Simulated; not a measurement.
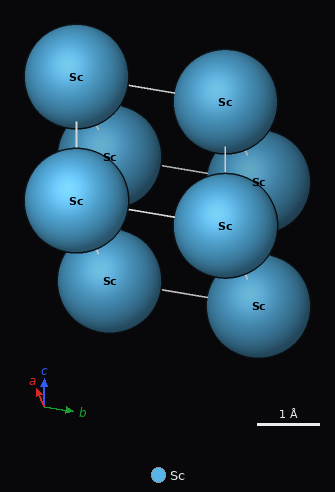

Fig. 1: The structure (spheres-only view of the cell of the calculation, seen at an oblique angle). An atom can appear more than once, as a periodic image.

## Sc: single-point calculation

The run: single-point calculation of Sc (P6/mmm, 1 atom in the cell). Method and program: DFT, PBE, all-electron PAW with datasets made for the crystal, scalar-relativistic, no spin polarisation.

It belongs to a series of runs on one base structure; here: volume scaled by 0.52, crystal datasets.

**The program's output**
```
hamiltonian.pseudopotentials.datasets: crystal makes datasets for this crystal and solves the spheres of its atoms anew in each pass: cutoff 320.0 eV, the density's 1280.0 eV; recipe f6f1129309dd.33, for an error of 0.50 meV an atom under PBE, 0.5 meV for the cell; an energy difference from a run of another recipe may be off by several times the error for the cell, under r2SCAN by more, where some 0.1 meV an atom stays at smaller errors; Sc in spheres of 1.180 Å, 11 of its electrons in bands
band count auto-derived: 11 (N_el = 11.0; filled up to band 6; 10 by the electrons, moments and atoms)
Engine: dft, aarch64-unknown-linux-gnu
Pseudopotentials: kind: all_electron
Pseudopotential: Sc, paw, valence charge 11, recommended cutoff 320 eV (normal), crystal/all_electron/pbe/scalar/gaussian/Sc, Koelling and Harmon's equation, gaussian nucleus
Functional definition: PBE
  parameter kappa = 0.804
  parameter beta = 0.06672455060314922
  exchange = pbe_x(kappa = kappa, mu = beta*pi^2/3)
  correlation = pbe_c(beta = beta)
Crystal: 1 atoms, lattice volume = 13.182 Å³
Basis set: ecut = 320 eV, 163 PW (Γ), exchange–correlation on 30×30×30 points (8 copies of the dense FFT grid, shifted against one another)
Bands: 11, of which v1, the nominal top of the filled ones, is band 6 counted from 1 (5 counted from 0)
Symmetry: 24 space group operations
Space group: P6/mmm (ITA 191), of the structure as read, at distance tolerance 2.4e-5 Å
k-points: 216 of 3150
Non-local potential: Sc, projectors of the file, l = 0: 2, l = 1: 2, l = 2: 2
PAW form: soft (Blöchl's): semilocal exchange-correlation on the pseudo side does not see the compensation charge
PAW one-centre angular grid: Sc, 590 points (default); XC on its mesh's 1907 points in the sphere
Initial density: superposition of atomic densities (neutral atoms: chi_scale 0, normalization atom)
Initial wavefunctions: pseudopotential atomic-orbital guess
Functional: x = pbe(κ = 0.804, μ = 0.2195149727645171), c = pbe(β = 0.06672455060314922)
iter 1 solved again at ethr=5.59e-4 eV; its pass at ethr=1.00e-1 eV (dr2=6.15e-2 eV) is discarded
SCF iter   1: F=—  HF=-20793.330161 eV  |F-HF|=—  |Δ(HF+E_count)|=         —  Δρ=2.12e-2  dr2=6.19e-2  ethr=5.59e-4  ⟨swp⟩=2.8  Hψ=13085  notcnv=0
preconditioner: auto → none  [metal: Δε(μ)=0.022 eV  Ē_g=24.986 eV  σ=0.100 eV  W_gap=0.05  n_scr=0 (ndim 8)  ℏωp=30.7 eV  f_vac=0.000  D(μ)=1.23/eV (n_scr^D=20)]
iter 2 solved again at ethr=4.90e-5 eV; its pass at ethr=5.59e-4 eV (dr2=5.39e-3 eV) is discarded
SCF iter   2: F=—  HF=-20793.311544 eV  |F-HF|=—  |Δ(HF+E_count)|=   1.86e-2  Δρ=8.86e-3  dr2=5.39e-3  ethr=4.90e-5  ⟨swp⟩=2.0  Hψ=10711  notcnv=0
SCF iter   3: F=—  HF=-20793.336313 eV  |F-HF|=—  |Δ(HF+E_count)|=   2.48e-2  Δρ=3.69e-3  dr2=1.55e-3  ethr=4.90e-5  ⟨swp⟩=2.6  Hψ=4380  notcnv=0
SCF iter   4: F=—  HF=-20793.336451 eV  |F-HF|=—  |Δ(HF+E_count)|=   1.37e-4  Δρ=1.15e-3  dr2=1.46e-4  ethr=1.41e-5  ⟨swp⟩=3.1  Hψ=5229  notcnv=0
SCF iter   5: F=—  HF=-20793.336439 eV  |F-HF|=—  |Δ(HF+E_count)|=   1.19e-5  Δρ=2.87e-4  dr2=7.72e-6  ethr=1.33e-6  ⟨swp⟩=2.0  Hψ=5192  notcnv=0
SCF iter   6: F=—  HF=-20793.336506 eV  |F-HF|=—  |Δ(HF+E_count)|=   6.71e-5  Δρ=3.54e-5  dr2=1.28e-7  ethr=7.02e-8  ⟨swp⟩=3.0  Hψ=4069  notcnv=0
SCF iter   7: F=-20793.336506 eV  HF=-20793.336506 eV  |F-HF|=9.51e-9  |Δ(HF+E_count)|=   7.55e-9  Δρ=1.22e-5  dr2=1.39e-8  ethr=1.16e-9  ⟨swp⟩=3.0  Hψ=3987  notcnv=0
SCF 1 converged in 7 iterations: F = -20793.336507 eV  dr2 = 1.39e-8
  Residual-converged pass: ⟨swp⟩=4.0  Hψ=5227  notcnv=0  max |occ|·‖R‖ = 3.7e-6 eV (tolerance 3.7e-6 eV)  dr2=1.47e-8  dr2_onsite=5.71e-9  max |Δocc| = 2.1e-8
  greatest PAW one-centre occupation: 0.990 electrons in one spin orbital (limit 2), on the Sc atom at site 0 (counted from 0), in its partial waves of l = 0
SCF converged after 7 iterations
Free energy (F): -20793.336507 eV
Harris-Foulkes:  -20793.336507 eV  (|F-HF|=9.51e-9)
Internal energy: -20793.294969 eV  (E = F + TS)
E sigma→0 (E₀):  -20793.315738 eV
Entropy (-TS):   -0.041538 eV (-41.538 meV/atom)
Past the cutoff: the bands carry plane waves up to 1.75 times it, of which those up to 1.5 times it add -0.000495 eV an atom, each by itself; the spheres take 0.000172 eV an atom off the energy for waves past 1.75 times it
By the cutoff:   a pressure is off by up to 0.007 GPa (1.2 times the spheres' own share and the shells' term, over an atom's volume, and 0.004 GPa: a bound that held against runs at twice the plane waves)
Past the cutoffs: a stress includes 0.0043 GPa for waves and charges beyond them, in addition to the slope of what the spheres take
In the spheres:  the bands' charges fall short by 9.2e-8 e at most (sound up to 1e-3)
Fermi energy:    19.173100 eV
--- Per-component energies (eV) ---
  E_band       = -51.572847
  E_kinetic    = 207.887318
  E_local      = -458.334779  (includes V_loc(G=0)·N_el)
  E_nonlocal   = 35.306636
  E_hartree    = 238.011780
  E_xc         = -83.990491
  E_vxc        = -109.439970  (∫ρ·V_xc dr)
  E_paw        = -20971.365533  (= ΣΔE_a)
  E_vpaw       = -1497.215518  (= ΣTr[D̂ρ^β])
  E_ewald      = -1055.007769
  E_smearing   = -0.041538  (= −TS)
  E_closure    = 1294.197869  (closes the sum)
  Σ components = -20793.336507   (vs F -20793.336507, Δ=0.00e0)
  The terms above E_closure are by the made datasets' own strengths, without shells solved beside the bands.
--- Forces (eV/Å), atoms counted from 1 ---
  atom   1  Sc     0.00000000     0.00000000     0.00000000
  max |Σ_I F_I| component: 4.11e-33 eV/Å
--- Stress (GPa, compression-positive) ---
       75.998390      -0.000000       0.000000
        0.000000      75.998390       0.000000
        0.000000       0.000000      76.054858
  P = ⅓ Tr σ = 76.0172 GPa (760.172 kbar)
--- Band table (eV; the first three rows and the last of 216) ---
  k-point 0: bands = ["-29.6873", "-6.6333", "-6.6333", "-6.5694", "14.1360", "17.8226", "21.3915", "21.3915", "26.7743"]
  k-point 1: bands = ["-29.6570", "-6.7509", "-6.6183", "-6.6183", "14.3240", "18.0445", "21.4384", "21.4384", "26.5597"]
  k-point 2: bands = ["-29.5710", "-7.2428", "-6.5761", "-6.5761", "14.8323", "18.6774", "21.5724", "21.5724", "25.9928"]
  k-point 215: bands = ["-28.3186", "-8.9908", "-8.0986", "-8.0986", "17.1743", "17.1743", "22.2997", "22.2997", "27.8039"]
```

The run was set up as follows.

**The input**
```yaml
crystal:
  lattice:
    - [2.536851828, 0.0, 0.0]
    - [-1.268425914, 2.1969781287, 0.0]
    - [0.0, 0.0, 2.3650884761]
  atoms:
    - { symbol: Sc, position: [0.0, 0.0, 0.0] }
kpoints:
  mp_grid: { grid: [15, 15, 14] }
scf:
  occupations: { method: fermi_dirac, width: 0.1 }
hamiltonian:
  xc: pbe
  pseudopotentials: { kind: all_electron, datasets: crystal }
output:
  forces: true
  stress: true
  eigenvalues: true
```

Run as:
```bash
dft run input.yaml --threads 1 --pin off --max-ram 2048MiB --backend cpu --events-out ev --progress --plain --runs-dir out
```

**Key numbers**

| quantity | value |
| --- | --- |
| outcome | converged |
| space group (tolerance 0.01 Å) | P6/mmm (191) |
| electrons in bands (core shells apart) | 11 |
| free energy | −20793.3365 eV |
| Fermi energy | 19.173 eV |
| pressure | 76.02 GPa |
| largest force (length of the vector) | under 0.001 eV/Å |
| hardware | 1 thread of Arm Neoverse V1, 24 GiB of memory available, shared host |
| wall time | 8.7 s |
| peak memory | 0.34 GiB |

**Remarks**

The cell is under a pressure of 76 GPa at this level, so it is not at its equilibrium volume.
